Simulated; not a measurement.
# States layer by layer in Se/Mo(100)

The density of states of Se/Mo(100), projected onto the atoms of each layer (PBE, 6 × 6 k-points in the plane). Symbols along the top name the layers, the dashed line is the Fermi level. The brightest or darkest 1 % of values share one colour.

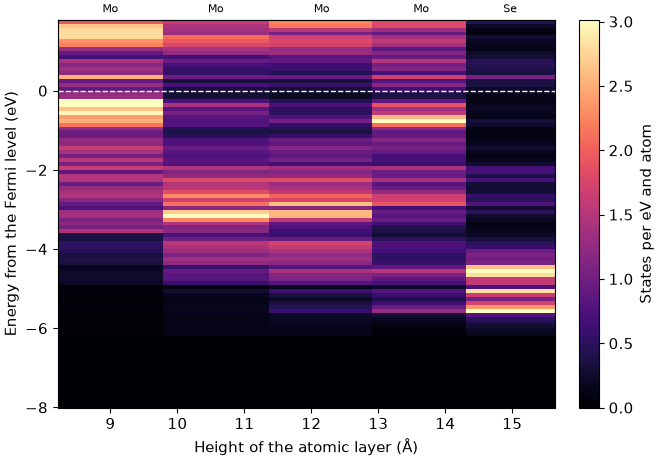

The filled Se states in this window gather around −4.8 eV: 61 % of them lie within 0.75 eV of it. Within 1 eV of the Fermi level the Mo layer at 9.0 Å has the most states, 1.79 per eV and atom, and the Se layer at 15.0 Å the fewest, 0.30. There is one Se atom to 19.8 Å² of surface. Se sits on the upper face alone, in hollows; whether it would rather sit elsewhere isn't told here. The lower face is bare. Only some of the empty bands were computed, so the map stops below the last of them and may lack states near its top.

Measured cost: 4.4 min on 4 threads of Arm Neoverse V1, shared host (relaxation of atoms and DOS, PBE, Mo8Se, 18 atoms, k-mesh 6×6×1, cutoff 420 eV).
